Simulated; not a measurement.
**Zr3S: geometry relaxation (part 1 of 2)**

Zr3S (P6₃22, 8 atoms in the cell), computed with DFT PBEsol, scalar-relativistic, plane waves, PAW, no spin polarisation.

Figures and captions count atoms from 1; the log counts them from 0 in places.

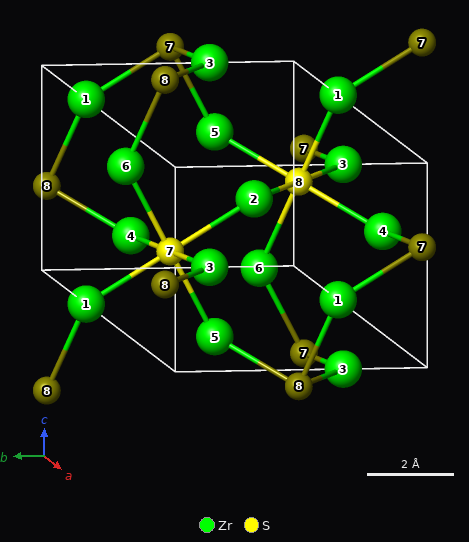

Fig. 1: The structure as given in the input (ball-and-stick view of the cell of the calculation, seen at an oblique angle; neighbours outside the cell are drawn fainter; atoms are numbered from 1 in the order of the input). An atom can appear more than once, as a periodic image.

## The input
```yaml
crystal:
  lattice:
    - [5.9137434962, 0.0, 0.0]
    - [-2.9568717481, 5.1214520992, 0.0]
    - [0.0, 0.0, 5.4587258883]
  atoms:
    - { symbol: Zr, position: [0.3332999999, 0.0, 0.0] }
    - { symbol: Zr, position: [0.3332999999, 0.3332999999, 0.5] }
    - { symbol: Zr, position: [0.0, 0.3332999999, 0.0] }
    - { symbol: Zr, position: [0.6667000001, 0.0, 0.5] }
    - { symbol: Zr, position: [0.6667000001, 0.6667000001, 0.0] }
    - { symbol: Zr, position: [0.0, 0.6667000001, 0.5] }
    - { symbol: S, position: [0.3333333333, 0.6666666667, 0.25] }
    - { symbol: S, position: [0.6666666667, 0.3333333333, 0.75] }
basis:
  ecutwfc: 420
kpoints:
  mp_grid: { grid: [6, 6, 4] }
hamiltonian:
  xc: pbesol
scf:
  occupations: { method: gaussian, width: 0.1 }
output:
  forces: true
  stress: true
  eigenvalues: true
relax:
  adjacent_minimum: "off"
  f_tol: 0.05
  max_steps: 80
  cell: { stress_tol: 0.5 }
```

Launched with:
```bash
dft run input.yaml --threads 4 --pin off --max-ram 12288MiB --backend cpu --events-out ev --progress --plain --runs-dir out
```

## What the program printed
```
Engine: dft, aarch64-unknown-linux-gnu
Pseudopotentials: kind: paw
Pseudopotential: Zr, paw, valence charge 12, recommended cutoff 420 eV (normal), Zr.paw
Pseudopotential: S, paw, valence charge 6, recommended cutoff 420 eV (normal), S.paw
Functional definition: PBEsol
  exchange = pbesol_x
  correlation = pbesol_c
Crystal: 8 atoms, lattice volume = 165.328 Å³
Basis set: ecut = 420 eV, 3211 PW (Γ), exchange–correlation on 80×80×80 points (8 copies of the dense FFT grid, shifted against one another)
Bands: 51, of which v1, the nominal top of the filled ones, is band 42 counted from 1 (41 counted from 0)
Symmetry: 12 space group operations
Space group: P6322 (ITA 182), of the structure as read, at distance tolerance 5.5e-5 Å
k-points: 21 of 144 (time reversal used)
Non-local potential: Zr, projectors of the file, l = 0: 3, l = 1: 2, l = 2: 2, l = 3: 2
Non-local potential: S, projectors of the file, l = 0: 2, l = 1: 2, l = 2: 2
PAW form: soft (Blöchl's): semilocal exchange-correlation on the pseudo side does not see the compensation charge
PAW frozen core: Zr, regenerated for the run's functional, and the local potential with it (the file was generated under x = pbe(κ = 0.804, μ = 0.2195149727645171), c = pbe(β = 0.06672455060314922))
PAW frozen core: S, regenerated for the run's functional, and the local potential with it (the file was generated under x = pbe(κ = 0.804, μ = 0.2195149727645171), c = pbe(β = 0.06672455060314922))
PAW one-centre angular grid: Zr, 590 points (default); XC on 64 Gauss nodes
PAW one-centre angular grid: S, 110 points (default); XC on 64 Gauss nodes
Initial density: superposition of atomic densities (neutral atoms: chi_scale 0, normalization atom), corrected by the library's trained network
Initial wavefunctions: pseudopotential atomic-orbital guess
Functional: x = pbesol(κ = 0.804, μ = 0.12345679012345678), c = pbesol(β = 0.046)
SCF iter   1: F=—  HF=-26547.951943 eV  |F-HF|=—  |Δ(HF+E_count)|=         —  Δρ=6.15e-3  dr2=1.29e-1  ethr=1.77e-3  ⟨swp⟩=6.6  Hψ=4319  notcnv=0
preconditioner: auto → Kerker (q_TF=auto, 2.437 Å⁻¹)  [metal: Δε(μ)=0.035 eV  Ē_g=5.662 eV  σ=0.100 eV  W_gap=0.20  n_scr=40 (ndim 8)  ℏωp=17.3 eV  f_vac=0.000  D(μ)=6.37/eV (n_scr^D=58)]
SCF iter   2: F=—  HF=-26547.930213 eV  |F-HF|=—  |Δ(HF+E_count)|=   2.17e-2  Δρ=3.72e-3  dr2=5.16e-2  ethr=1.54e-4  ⟨swp⟩=1.0  Hψ=1240  notcnv=0
SCF iter   3: F=—  HF=-26547.918632 eV  |F-HF|=—  |Δ(HF+E_count)|=   1.16e-2  Δρ=5.74e-4  dr2=1.22e-3  ethr=6.14e-5  ⟨swp⟩=2.0  Hψ=1359  notcnv=0
SCF iter   4: F=—  HF=-26547.918295 eV  |F-HF|=—  |Δ(HF+E_count)|=   3.37e-4  Δρ=1.32e-4  dr2=5.40e-5  ethr=1.45e-6  ⟨swp⟩=2.1  Hψ=1430  notcnv=0
SCF iter   5: F=—  HF=-26547.918285 eV  |F-HF|=—  |Δ(HF+E_count)|=   9.60e-6  Δρ=3.66e-5  dr2=3.62e-6  ethr=6.43e-8  ⟨swp⟩=2.0  Hψ=1559  notcnv=0
SCF iter   6: F=—  HF=-26547.918284 eV  |F-HF|=—  |Δ(HF+E_count)|=   9.07e-7  Δρ=9.26e-6  dr2=1.94e-7  ethr=4.31e-9  ⟨swp⟩=2.0  Hψ=1638  notcnv=0
SCF iter   7: F=-26547.918284 eV  HF=-26547.918284 eV  |F-HF|=1.11e-9  |Δ(HF+E_count)|=   4.40e-8  Δρ=1.49e-6  dr2=3.27e-9  ethr=1.19e-10  ⟨swp⟩=9.9  Hψ=3979  notcnv=0
SCF 1 converged in 7 iterations: F = -26547.918284 eV  dr2 = 3.27e-9
  greatest PAW one-centre occupation: 0.996 electrons in one spin orbital (limit 2), on the Zr atom at site 3 (counted from 0), in its partial waves of l = 0
relax step   1: F+E_penalty+E_count = -26547.91828417 eV  Δ(F+E_penalty+E_count) = +0.000e0 eV  max|allowed force component| = 9.729e-1 eV/Å  Δτ_max = 0.0000 Å  P = +5.226 GPa  Ω = 165.328 Å³  (7 SCF iters, dr2 threshold 1.00e-7 eV, accepted)
Crystal: 8 atoms, lattice volume = 162.066 Å³
Basis set: ecut = 420 eV, 3187 PW (Γ), exchange–correlation on 80×80×80 points (8 copies of the dense FFT grid, shifted against one another)
Initial density: handed on by an earlier stage of this run
Initial wavefunctions: those handed on with the density
SCF iter   1: F=—  HF=-26548.684273 eV  |F-HF|=—  |Δ(HF+E_count)|=         —  Δρ=2.57e-2  dr2=3.81e0  ethr=3.10e-3  ⟨swp⟩=10.5  Hψ=4944  notcnv=0
preconditioner: auto → Kerker (q_TF=auto, 2.445 Å⁻¹)  [metal: Δε(μ)=0.029 eV  Ē_g=5.291 eV  σ=0.100 eV  W_gap=0.16  n_scr=28 (ndim 8)  ℏωp=17.5 eV  f_vac=0.000  D(μ)=3.79/eV (n_scr^D=20)]
SCF iter   2: F=—  HF=-26548.106845 eV  |F-HF|=—  |Δ(HF+E_count)|=   5.77e-1  Δρ=1.34e-2  dr2=1.19e0  ethr=3.10e-3  ⟨swp⟩=1.8  Hψ=1288  notcnv=0  defer=15
SCF iter   3: F=—  HF=-26547.831049 eV  |F-HF|=—  |Δ(HF+E_count)|=   2.76e-1  Δρ=2.45e-3  dr2=3.11e-2  ethr=1.41e-3  ⟨swp⟩=2.0  Hψ=1377  notcnv=0  defer=53
SCF iter   4: F=—  HF=-26547.821567 eV  |F-HF|=—  |Δ(HF+E_count)|=   9.48e-3  Δρ=8.08e-4  dr2=1.66e-3  ethr=3.70e-5  ⟨swp⟩=2.0  Hψ=1470  notcnv=0  defer=53
SCF iter   5: F=—  HF=-26547.821112 eV  |F-HF|=—  |Δ(HF+E_count)|=   4.55e-4  Δρ=1.62e-4  dr2=7.55e-5  ethr=1.98e-6  ⟨swp⟩=2.0  Hψ=1282  notcnv=0  defer=53
SCF iter   6: F=—  HF=-26547.821095 eV  |F-HF|=—  |Δ(HF+E_count)|=   1.69e-5  Δρ=3.13e-5  dr2=1.45e-6  ethr=8.99e-8  ⟨swp⟩=2.0  Hψ=1491  notcnv=0  defer=53
SCF iter   7: F=-26547.821095 eV  HF=-26547.821095 eV  |F-HF|=5.13e-8  |Δ(HF+E_count)|=   2.80e-7  Δρ=7.02e-6  dr2=1.12e-7  ethr=9.52e-10  ⟨swp⟩=10.6  Hψ=4213  notcnv=0
SCF 2 converged in 7 iterations: F = -26547.821095 eV  dr2 = 1.12e-7
  greatest PAW one-centre occupation: 0.997 electrons in one spin orbital (limit 2), on the Zr atom at site 5 (counted from 0), in its partial waves of l = 0
relax step   2: F+E_penalty+E_count = -26547.82109512 eV  Δ(F+E_penalty+E_count) = +9.719e-2 eV  max|allowed force component| = 1.254e0 eV/Å  Δτ_max = 0.1983 Å  P = +3.957 GPa  Ω = 162.066 Å³  energy of the carried Pulay correction = +5.167e-4 eV  (7 SCF iters, dr2 threshold 8.00e-7 eV, rejected (line search))
Crystal: 8 atoms, lattice volume = 172.353 Å³
Basis set: ecut = 420 eV, 3355 PW (Γ), exchange–correlation on 80×80×80 points (8 copies of the dense FFT grid, shifted against one another)
iter 1 solved again at ethr=2.17e-3 eV; its pass at ethr=3.10e-3 eV (dr2=1.82e0 eV) is discarded
SCF iter   1: F=—  HF=-26548.681938 eV  |F-HF|=—  |Δ(HF+E_count)|=         —  Δρ=1.69e-2  dr2=1.86e0  ethr=2.17e-3  ⟨swp⟩=1.0  Hψ=5326  notcnv=0
preconditioner: auto → Kerker (q_TF=auto, 2.420 Å⁻¹)  [metal: Δε(μ)=0.026 eV  Ē_g=5.619 eV  σ=0.100 eV  W_gap=0.14  n_scr=40 (ndim 8)  ℏωp=17.0 eV  f_vac=0.000  D(μ)=6.57/eV (n_scr^D=58)]
SCF iter   2: F=—  HF=-26548.409149 eV  |F-HF|=—  |Δ(HF+E_count)|=   2.73e-1  Δρ=1.02e-2  dr2=7.78e-1  ethr=2.17e-3  ⟨swp⟩=1.0  Hψ=1071  notcnv=0
SCF iter   3: F=—  HF=-26548.206471 eV  |F-HF|=—  |Δ(HF+E_count)|=   2.03e-1  Δρ=1.90e-3  dr2=1.83e-2  ethr=9.26e-4  ⟨swp⟩=2.3  Hψ=1505  notcnv=0  defer=12
SCF iter   4: F=—  HF=-26548.201634 eV  |F-HF|=—  |Δ(HF+E_count)|=   4.84e-3  Δρ=7.88e-4  dr2=1.12e-3  ethr=2.18e-5  ⟨swp⟩=2.0  Hψ=1417  notcnv=0  defer=15
SCF iter   5: F=—  HF=-26548.201382 eV  |F-HF|=—  |Δ(HF+E_count)|=   2.51e-4  Δρ=1.30e-4  dr2=3.02e-5  ethr=1.34e-6  ⟨swp⟩=2.0  Hψ=1242  notcnv=0  defer=15
SCF iter   6: F=—  HF=-26548.201371 eV  |F-HF|=—  |Δ(HF+E_count)|=   1.10e-5  Δρ=2.35e-5  dr2=9.69e-7  ethr=3.60e-8  ⟨swp⟩=2.0  Hψ=1309  notcnv=0  defer=15
SCF iter   7: F=—  HF=-26548.201369 eV  |F-HF|=—  |Δ(HF+E_count)|=   2.17e-6  Δρ=3.80e-6  dr2=2.09e-8  ethr=1.15e-9  ⟨swp⟩=2.0  Hψ=1392  notcnv=0  defer=15
SCF iter   8: F=-26548.201369 eV  HF=-26548.201369 eV  |F-HF|=7.97e-10  |Δ(HF+E_count)|=  7.46e-10  Δρ=8.74e-7  dr2=1.86e-9  ethr=9.52e-12  ⟨swp⟩=9.6  Hψ=4845  notcnv=0
SCF 3 converged in 8 iterations: F = -26548.201369 eV  dr2 = 1.86e-9
  greatest PAW one-centre occupation: 0.996 electrons in one spin orbital (limit 2), on the Zr atom at site 5 (counted from 0), in its partial waves of l = 0
relax step   3: F+E_penalty+E_count = -26548.20136906 eV  Δ(F+E_penalty+E_count) = -2.831e-1 eV  max|allowed force component| = 2.804e-1 eV/Å  Δτ_max = 0.0501 Å  P = -1.847 GPa  Ω = 172.353 Å³  energy of the carried Pulay correction = -1.079e-3 eV  (8 SCF iters, accepted)
Crystal: 8 atoms, lattice volume = 168.543 Å³
Basis set: ecut = 420 eV, 3271 PW (Γ), exchange–correlation on 80×80×80 points (8 copies of the dense FFT grid, shifted against one another)
iter 1 solved again at ethr=1.37e-4 eV; its pass at ethr=3.10e-3 eV (dr2=1.15e-1 eV) is discarded
SCF iter   1: F=—  HF=-26548.310445 eV  |F-HF|=—  |Δ(HF+E_count)|=         —  Δρ=4.68e-3  dr2=1.23e-1  ethr=1.37e-4  ⟨swp⟩=1.0  Hψ=5089  notcnv=0
preconditioner: auto → Kerker (q_TF=auto, 2.429 Å⁻¹)  [metal: Δε(μ)=0.020 eV  Ē_g=5.444 eV  σ=0.100 eV  W_gap=0.11  n_scr=40 (ndim 8)  ℏωp=17.2 eV  f_vac=0.000  D(μ)=4.19/eV (n_scr^D=20)]
SCF iter   2: F=—  HF=-26548.292113 eV  |F-HF|=—  |Δ(HF+E_count)|=   1.83e-2  Δρ=2.72e-3  dr2=4.88e-2  ethr=1.37e-4  ⟨swp⟩=1.0  Hψ=1071  notcnv=0
SCF iter   3: F=—  HF=-26548.279777 eV  |F-HF|=—  |Δ(HF+E_count)|=   1.23e-2  Δρ=4.66e-4  dr2=9.17e-4  ethr=5.81e-5  ⟨swp⟩=2.0  Hψ=1283  notcnv=0
SCF iter   4: F=—  HF=-26548.279523 eV  |F-HF|=—  |Δ(HF+E_count)|=   2.54e-4  Δρ=1.79e-4  dr2=7.12e-5  ethr=1.09e-6  ⟨swp⟩=2.0  Hψ=1304  notcnv=0
SCF iter   5: F=—  HF=-26548.279506 eV  |F-HF|=—  |Δ(HF+E_count)|=   1.76e-5  Δρ=3.23e-5  dr2=2.10e-6  ethr=8.47e-8  ⟨swp⟩=2.0  Hψ=1283  notcnv=0
SCF iter   6: F=-26548.279505 eV  HF=-26548.279505 eV  |F-HF|=1.12e-8  |Δ(HF+E_count)|=   4.14e-7  Δρ=6.30e-6  dr2=5.51e-8  ethr=9.52e-10  ⟨swp⟩=6.9  Hψ=4157  notcnv=0
SCF 4 converged in 6 iterations: F = -26548.279505 eV  dr2 = 5.51e-8
  greatest PAW one-centre occupation: 0.996 electrons in one spin orbital (limit 2), on the Zr atom at site 4 (counted from 0), in its partial waves of l = 0
relax step   4: F+E_penalty+E_count = -26548.27950509 eV  Δ(F+E_penalty+E_count) = -7.814e-2 eV  max|allowed force component| = 5.052e-2 eV/Å  Δτ_max = 0.0421 Å  P = -0.009 GPa  Ω = 168.543 Å³  energy of the carried Pulay correction = -4.993e-4 eV  (6 SCF iters, dr2 threshold 8.00e-7 eV, accepted)
Crystal: 8 atoms, lattice volume = 168.652 Å³
Basis set: ecut = 420 eV, 3295 PW (Γ), exchange–correlation on 80×80×80 points (8 copies of the dense FFT grid, shifted against one another)
iter 1 solved again at ethr=9.22e-7 eV; its pass at ethr=3.10e-3 eV (dr2=7.74e-4 eV) is discarded
SCF iter   1: F=—  HF=-26548.285403 eV  |F-HF|=—  |Δ(HF+E_count)|=         —  Δρ=5.45e-4  dr2=8.11e-4  ethr=9.22e-7  ⟨swp⟩=3.0  Hψ=4929  notcnv=0
preconditioner: auto → Kerker (q_TF=auto, 2.429 Å⁻¹)  [metal: Δε(μ)=0.053 eV  Ē_g=5.485 eV  σ=0.100 eV  W_gap=0.28  n_scr=40 (ndim 8)  ℏωp=17.2 eV  f_vac=0.000  D(μ)=4.16/eV (n_scr^D=20)]
SCF iter   2: F=—  HF=-26548.285242 eV  |F-HF|=—  |Δ(HF+E_count)|=   1.61e-4  Δρ=3.36e-4  dr2=3.34e-4  ethr=9.22e-7  ⟨swp⟩=1.0  Hψ=1071  notcnv=0
SCF iter   3: F=—  HF=-26548.285128 eV  |F-HF|=—  |Δ(HF+E_count)|=   1.14e-4  Δρ=4.59e-5  dr2=5.72e-6  ethr=3.98e-7  ⟨swp⟩=2.0  Hψ=1448  notcnv=0
SCF iter   4: F=-26548.285126 eV  HF=-26548.285127 eV  |F-HF|=1.74e-7  |Δ(HF+E_count)|=   1.46e-6  Δρ=1.47e-5  dr2=3.90e-7  ethr=9.52e-10  ⟨swp⟩=6.7  Hψ=4202  notcnv=0
SCF 5 converged in 4 iterations: F = -26548.285126 eV  dr2 = 3.90e-7
relax step   5: F+E_penalty+E_count = -26548.28512634 eV  Δ(F+E_penalty+E_count) = -5.621e-3 eV  max|allowed force component| = 3.914e-2 eV/Å  Δτ_max = 0.0021 Å  P = -0.071 GPa  Ω = 168.652 Å³  energy of the carried Pulay correction = -5.160e-4 eV  (4 SCF iters, dr2 threshold 8.00e-7 eV, accepted)
Initial wavefunctions: pseudopotential atomic-orbital guess (no wavefunctions were taken with the density)
iter 1 solved again at ethr=3.84e-7 eV; its pass at ethr=3.10e-3 eV (dr2=3.22e-4 eV) is discarded
SCF iter   1: F=—  HF=-26548.285775 eV  |F-HF|=—  |Δ(HF+E_count)|=         —  Δρ=4.54e-5  dr2=6.45e-7  ethr=3.84e-7  ⟨swp⟩=3.0  Hψ=6805  notcnv=0
preconditioner: auto → Kerker (q_TF=auto, 2.429 Å⁻¹)  [metal: Δε(μ)=0.053 eV  Ē_g=5.483 eV  σ=0.100 eV  W_gap=0.28  n_scr=40 (ndim 8)  ℏωp=17.2 eV  f_vac=0.000  D(μ)=4.17/eV (n_scr^D=20)]
SCF iter   2: F=—  HF=-26548.285774 eV  |F-HF|=—  |Δ(HF+E_count)|=   1.06e-6  Δρ=2.38e-5  dr2=2.39e-7  ethr=7.68e-10  ⟨swp⟩=2.0  Hψ=1877  notcnv=0
SCF iter   3: F=—  HF=-26548.285774 eV  |F-HF|=—  |Δ(HF+E_count)|=   9.24e-8  Δρ=2.23e-6  dr2=1.43e-8  ethr=2.85e-10  ⟨swp⟩=2.2  Hψ=1466  notcnv=0
SCF iter   4: F=-26548.285774 eV  HF=-26548.285774 eV  |F-HF|=7.20e-10  |Δ(HF+E_count)|=   3.85e-9  Δρ=8.79e-7  dr2=1.37e-9  ethr=9.52e-12  ⟨swp⟩=6.0  Hψ=3629  notcnv=0
SCF 6 converged in 4 iterations: F = -26548.285774 eV  dr2 = 1.37e-9
  greatest PAW one-centre occupation: 0.996 electrons in one spin orbital (limit 2), on the Zr atom at site 1 (counted from 0), in its partial waves of l = 0
relax step   6: F+E_penalty+E_count = -26548.28577409 eV  Δ(F+E_penalty+E_count) = -6.478e-4 eV  max|allowed force component| = 3.902e-2 eV/Å  Δτ_max = 0.0000 Å  P = -0.071 GPa  Ω = 168.652 Å³  stress off target by 4.95e-1 GPa  SCF on the basis re-selected at this cell (its energy is not comparable with the rows above)  (4 SCF iters)
```

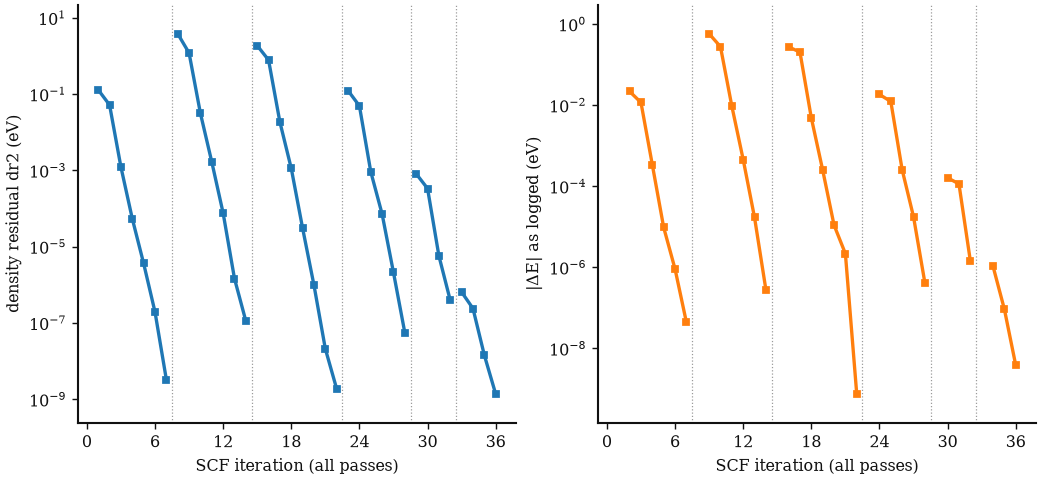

Fig. 2: Convergence of the self-consistent field: density residual dr2 and size of the energy change against the SCF iteration. The dotted lines part the SCF passes of the relaxation: geometry steps, rejected trials and re-solves on a re-selected basis. The 6 passes take 4 to 8 iterations each, 36 in all.

Cost: the PBEsol cell relaxation behind this (8 atoms in its input) took 32 s (wall time) on 4 threads of Arm Neoverse V1, with a peak memory of 0.58 GiB. The host was shared with other jobs. The program was a development build.
